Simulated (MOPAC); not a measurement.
**Run report: Si$_{2}$H$_{4}$F$_{2}$, polarizability calculation (part 1 of 2)**

- system: Si$_{2}$H$_{4}$F$_{2}$, SMILES F[SiH2][SiH2]F
- method: PM6-D3, closed shell, dispersion D3 (MOPAC 23.2.5)

The geometry comes from this level: PBE0-D4/def2-TZVP.

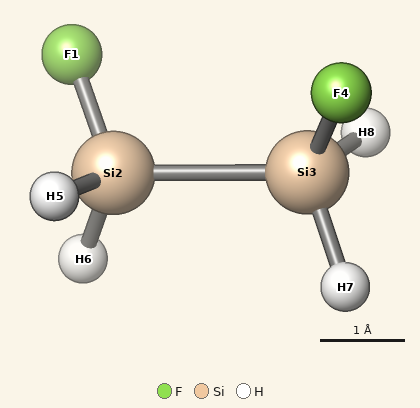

**Figure 1.** The structure as given in the input (ball-and-stick view, seen at a tilt; atoms are numbered from 1 in the order of the input). Bond lengths as drawn: F–Si 1.60 Å, H–Si 1.49 Å and Si–Si 2.35 Å.

The input (input.mop)
```
PM6-D3 1SCF STATIC ALLVEC SINGLET AUX(PRECISION=6) T=10M THREADS=1
F2H4Si2 charge 0

F    0.000000  1    0.000000  1    0.000000  1     0   0   0
Si   1.604767  1    0.000000  1    0.000000  1     1   0   0
Si   2.349795  1  110.372536  1    0.000000  1     2   1   0
F    1.604801  1  110.373890  1   69.084743  1     3   2   1
H    1.485348  1  108.046788  1  122.439569  1     2   1   3
H    1.487380  1  108.070407  1  240.623419  1     2   1   3
H    1.487365  1  109.221064  1  187.758212  1     3   2   1
H    1.485256  1  111.734008  1  308.833392  1     3   2   1
```

File mol.xyz
```
8
F2H4Si2 charge 0
F     -1.934800     1.205800    -0.274500
Si    -0.357800     1.128100     0.012400
Si     0.358600    -1.109600     0.044100
F      0.281000    -1.742000    -1.428800
H      0.340100     1.914200    -1.037000
H     -0.099800     1.743700     1.341600
H      1.774800    -1.164000     0.495400
H     -0.477100    -1.941900     0.946800
```

Machine: 1 thread of Arm Neoverse N1, 54 GiB of memory available, shared host.

Launched with:
```bash
obabel mol.xyz -omopin -xk "PM6-D3 1SCF STATIC ALLVEC SINGLET AUX(PRECISION=6) T=10M THREADS=1" -O input.mop
mopac input.mop
```

The program's output
```
MOPAC v23.2.5
PM6-D3 CALCULATION RESULTS

 *  PM6-D3     - CORRECT DISPERSION USING D3 METHOD
 *  SINGLET    - SPIN STATE DEFINED AS A SINGLET
 *  STATIC     - CALCULATE STATIC FIELD POLARIZABILITIES
 *  1SCF       - DO 1 SCF AND THEN STOP
 *  THREADS=1  - MULTI-THREADING NOT USED
 *  AUX        - OUTPUT AUXILIARY INFORMATION
 *  ALLVEC     - PRINT ALL EIGENVECTORS
PM6-D3 1SCF STATIC ALLVEC SINGLET AUX(PRECISION=6) T=10M THREADS=1
 F2H4Si2 charge 0

  ATOM    CHEMICAL      BOND LENGTH      BOND ANGLE     TWIST ANGLE
 NUMBER    SYMBOL       (ANGSTROMS)      (DEGREES)       (DEGREES)
   (I)                     NA:I           NB:NA:I       NC:NB:NA:I       NA    NB    NC
     1       F          0.00000000  *    0.0000000  *    0.0000000  *     0     0     0
     2      Si          1.60476700  *    0.0000000  *    0.0000000  *     1     0     0
     3      Si          2.34979500  *  110.3725360  *    0.0000000  *     2     1     0
     4       F          1.60480100  *  110.3738900  *   69.0847430  *     3     2     1
     5       H          1.48534800  *  108.0467880  *  122.4395690  *     2     1     3
     6       H          1.48738000  *  108.0704070  * -119.3765810  *     2     1     3
     7       H          1.48736500  *  109.2210640  * -172.2417880  *     3     2     1
     8       H          1.48525600  *  111.7340080  *  -51.1666080  *     3     2     1

          CARTESIAN COORDINATES

    NO.       ATOM           X           Y           Z

     1         F          0.0000      0.0000      0.0000
     2        Si          1.6048      0.0000      0.0000
     3        Si          2.4228      2.2028      0.0000
     4         F          2.1138      2.9135      1.4053
     5         H          2.0649     -0.7576      1.1919
     6         H          2.0661     -0.6936     -1.2322
     7         H          3.8978      2.1774     -0.1896
     8         H          1.8032      3.0196     -1.0747

           Empirical Formula: H4 F2 Si2  =     8 atoms

      MOLECULAR POINT GROUP   :   C2

 SINGLET STATE CALCULATION

      RHF CALCULATION, NO. OF DOUBLY OCCUPIED LEVELS = 13

 -------------------------------------------------------------------------------
 PM6-D3 1SCF STATIC ALLVEC SINGLET AUX(PRECISION=6) T=10M THREADS=1
 F2H4Si2 charge 0

     1SCF WAS SPECIFIED, SO BFGS WAS NOT USED
     SCF FIELD WAS ACHIEVED

                              PM6-D3 CALCULATION

          FINAL HEAT OF FORMATION =       -169.00826 KCAL/MOL =    -707.13054 KJ/MOL

          COSMO AREA              =        126.22 SQUARE ANGSTROMS
          COSMO VOLUME            =        118.88 CUBIC ANGSTROMS

          IONIZATION POTENTIAL    =          8.894669 EV
          HOMO LUMO ENERGIES (EV) =         -8.895 -0.792
          NO. OF FILLED LEVELS    =         13
          MOLECULAR WEIGHT        =         98.1994         POINT GROUP:  C2

          MOLECULAR DIMENSIONS (Angstroms)

            Atom       Atom       Distance
            H     6    F     4     4.46881
            F     1    H     7     4.13799
            H     5    H     8     3.90332

          SCF CALCULATIONS        =          1

          WALL-CLOCK TIME         =      0.016 SECONDS
          COMPUTATION TIME        =      0.018 SECONDS

  ATOM    CHEMICAL      BOND LENGTH      BOND ANGLE     TWIST ANGLE
 NUMBER    SYMBOL       (ANGSTROMS)      (DEGREES)       (DEGREES)
   (I)                     NA:I           NB:NA:I       NC:NB:NA:I       NA    NB    NC
     1       F          0.00000000  *    0.0000000  *    0.0000000  *     0     0     0
     2      Si          1.60476700  *    0.0000000  *    0.0000000  *     1     0     0
     3      Si          2.34979500  *  110.3725360  *    0.0000000  *     2     1     0
     4       F          1.60480100  *  110.3738900  *   69.0847430  *     3     2     1
     5       H          1.48534800  *  108.0467880  *  122.4395690  *     2     1     3
     6       H          1.48738000  *  108.0704070  * -119.3765810  *     2     1     3
     7       H          1.48736500  *  109.2210640  * -172.2417880  *     3     2     1
     8       H          1.48525600  *  111.7340080  *  -51.1666080  *     3     2     1

                             CARTESIAN COORDINATES

   1    F        0.000000000     0.000000000     0.000000000
   2   Si        1.604767000     0.000000000     0.000000000
   3   Si        2.422784058     2.202812892     0.000000000
   4    F        2.113821631     2.913529028     1.405279702
   5    H        2.064918198    -0.757557892     1.191899994
   6    H        2.066130637    -0.693642454    -1.232194386
   7    H        3.897797261     2.177398679    -0.189591172
   8    H        1.803227156     3.019571418    -1.074727938

           Empirical Formula: H4 F2 Si2  =     8 atoms

      MOLECULAR POINT GROUP   :   C2

                EIGENVECTORS

   Root No.       1         2         3         4         5         6         7         8

                 1 b       1 a       2 a       2 b       3 a       3 b       4 a       4 b

               -40.247   -40.191   -19.285   -17.722   -15.803   -15.754   -15.632   -15.502

  S   F    1    0.6906    0.6856   -0.0750   -0.0895   -0.0058    0.0130   -0.0081   -0.0162
  Px  F    1    0.0310    0.0301    0.3105    0.4395    0.0151   -0.0831    0.0593    0.1572
  Py  F    1   -0.0011    0.0012    0.0395   -0.0937    0.5825   -0.2415   -0.3409    0.6120
  Pz  F    1   -0.0010    0.0007   -0.0043    0.0047    0.3326    0.6201    0.5851    0.2622
  S  Si    2    0.0765    0.0802    0.5479    0.4122   -0.0286   -0.0002    0.0036    0.0097
  Px Si    2   -0.1202   -0.1141    0.0570   -0.0468   -0.0216    0.0329   -0.0211   -0.0366
  Py Si    2   -0.0141    0.0141    0.0754   -0.1630    0.1380   -0.0480   -0.0738    0.0964
  Pz Si    2   -0.0064    0.0062   -0.0097    0.0044    0.0983    0.1641    0.1155    0.0339
  x2 Si    2    0.0652    0.0624    0.0106    0.0892   -0.0026   -0.0193    0.0160    0.0447
  xz Si    2   -0.0002    0.0004   -0.0014    0.0004   -0.0509   -0.0976   -0.1025   -0.0490
  z2 Si    2   -0.0363   -0.0373   -0.0156    0.0054   -0.0152    0.0155   -0.0063   -0.0306
  yz Si    2   -0.0010    0.0009   -0.0009   -0.0009   -0.0056   -0.0169   -0.0179   -0.0101
  xy Si    2   -0.0007    0.0004    0.0031   -0.0232   -0.1043    0.0454    0.0586   -0.1110
  S  Si    3   -0.0758    0.0808    0.5479   -0.4122   -0.0286    0.0002    0.0036   -0.0097
  Px Si    3    0.0110   -0.0337   -0.0139   -0.0593   -0.1512    0.1160   -0.0727    0.0795
  Py Si    3   -0.0626    0.0413   -0.0913   -0.1584   -0.0738   -0.0786    0.1088    0.0534
  Pz Si    3   -0.1021    0.1031   -0.0220    0.0136    0.0288    0.1029   -0.0470   -0.0514
  x2 Si    3    0.0098   -0.0103   -0.0091   -0.0283    0.0358    0.0237   -0.0369   -0.0353
  xz Si    3    0.0214   -0.0215   -0.0082    0.0093   -0.0899    0.0367   -0.0468    0.1007
  z2 Si    3   -0.0486    0.0475    0.0087   -0.0612    0.0282    0.0875   -0.0698   -0.0653
  yz Si    3   -0.0491    0.0496    0.0117   -0.0437   -0.0557   -0.0162    0.0520    0.0275
  xy Si    3    0.0124   -0.0094    0.0018    0.0444   -0.0212    0.0510   -0.0589    0.0371
  S   F    4   -0.6850    0.6912   -0.0750    0.0895   -0.0058   -0.0130   -0.0081    0.0162
  Px  F    4   -0.0073    0.0047    0.0460   -0.1220   -0.5456    0.4515   -0.3511    0.4708
  Py  F    4    0.0130   -0.0142   -0.1719    0.1148   -0.3850   -0.4390    0.4497    0.4962
  Pz  F    4    0.0269   -0.0265   -0.2575    0.4170    0.0576    0.2263   -0.3721    0.0321
  S   H    5    0.0062    0.0071    0.2025    0.2066   -0.0095    0.0808    0.0450   -0.0184
  S   H    6    0.0087    0.0045    0.2140    0.2003   -0.0806   -0.0430   -0.0319   -0.0353
  S   H    7   -0.0087    0.0046    0.2140   -0.2003   -0.0806    0.0430   -0.0320    0.0354
  S   H    8   -0.0061    0.0071    0.2025   -0.2066   -0.0095   -0.0807    0.0452    0.0184

   Root No.       9        10        11        12        13        14        15        16

                 5 a       5 b       6 b       6 a       7 a       8 a       7 b       8 b

               -14.842   -14.249   -11.640   -11.431    -8.895    -0.792    -0.657     0.289

  S   F    1   -0.0572   -0.0326    0.0065   -0.0066   -0.0142    0.0557    0.0544   -0.0335
  Px  F    1    0.5585    0.4315    0.0231   -0.0292   -0.0889    0.0337    0.0573   -0.0746
  Py  F    1   -0.0182   -0.1764    0.0321   -0.0309   -0.1060    0.0273    0.0291    0.0180
  Pz  F    1   -0.0766    0.0296   -0.1377   -0.1129   -0.0030    0.0105   -0.0199   -0.0096
  S  Si    2   -0.1800   -0.2393   -0.0154    0.0293    0.1597   -0.0830   -0.1328    0.2536
  Px Si    2   -0.2028   -0.1565    0.0253   -0.0209    0.0131    0.5015    0.4219   -0.1725
  Py Si    2    0.0080    0.1473   -0.0053    0.0039    0.4952    0.0456   -0.0904    0.3112
  Pz Si    2    0.0112   -0.0080    0.3840    0.3726    0.0014   -0.1099    0.1815    0.1696
  x2 Si    2    0.1788    0.1326    0.0210   -0.0405   -0.1534    0.3346    0.2636    0.0501
  xz Si    2    0.0203   -0.0075    0.1691    0.1685   -0.0011   -0.0626    0.0850    0.0894
  z2 Si    2   -0.1167   -0.1547   -0.0258   -0.0008   -0.1745   -0.1052   -0.1038    0.2995
  yz Si    2    0.0010    0.0040   -0.1766   -0.1986    0.0243   -0.2683    0.3945    0.2854
  xy Si    2    0.0097    0.0888    0.0047   -0.0068    0.2163    0.1429    0.0417    0.2820
  S  Si    3   -0.1799    0.2393    0.0154    0.0293    0.1597   -0.0829    0.1328   -0.2535
  Px Si    3   -0.0524    0.0884    0.3292   -0.3318   -0.2181    0.1726    0.0376    0.3196
  Py Si    3    0.0868    0.0564   -0.1182    0.1270   -0.4192   -0.2960    0.0523    0.1285
  Pz Si    3    0.1762   -0.1878    0.1610   -0.1133    0.1490   -0.3849    0.4638   -0.1916
  x2 Si    3   -0.0404    0.1034    0.1341   -0.1394   -0.2087   -0.2434   -0.2248   -0.2377
  xz Si    3   -0.0492    0.0528   -0.1281    0.1402    0.0029   -0.0105    0.0345   -0.3142
  z2 Si    3    0.1444   -0.0751   -0.1448    0.1115   -0.1461    0.1736   -0.1292    0.2119
  yz Si    3    0.1449   -0.1733    0.0711   -0.1321    0.0710    0.2252   -0.3679   -0.2426
  xy Si    3   -0.0138   -0.0180    0.0243   -0.0222    0.1773   -0.2813   -0.2026   -0.0474
  S   F    4   -0.0572    0.0326   -0.0065   -0.0066   -0.0142    0.0557   -0.0544    0.0335
  Px  F    4    0.1827   -0.1353   -0.1110    0.1069    0.0325   -0.0148   -0.0155    0.0139
  Py  F    4   -0.2571    0.0341    0.0818    0.0021    0.1270   -0.0343    0.0561   -0.0149
  Pz  F    4   -0.4676    0.4459   -0.0394    0.0558    0.0444   -0.0243    0.0336   -0.0747
  S   H    5   -0.1580   -0.2625    0.3546    0.3775   -0.2462    0.0376   -0.0052   -0.0966
  S   H    6   -0.1839   -0.2424   -0.3795   -0.3655   -0.2184   -0.0398    0.1040   -0.0520
  S   H    7   -0.1839    0.2424    0.3798   -0.3652   -0.2184   -0.0399   -0.1040    0.0520
  S   H    8   -0.1580    0.2626   -0.3549    0.3772   -0.2462    0.0376    0.0052    0.0966

   Root No.      17        18        19        20        21        22        23        24

                 9 a       9 b      10 a      10 b      11 a      11 b      12 a      12 b

                 0.572     0.817     0.919     1.153     1.510     1.627     1.779     1.999
```
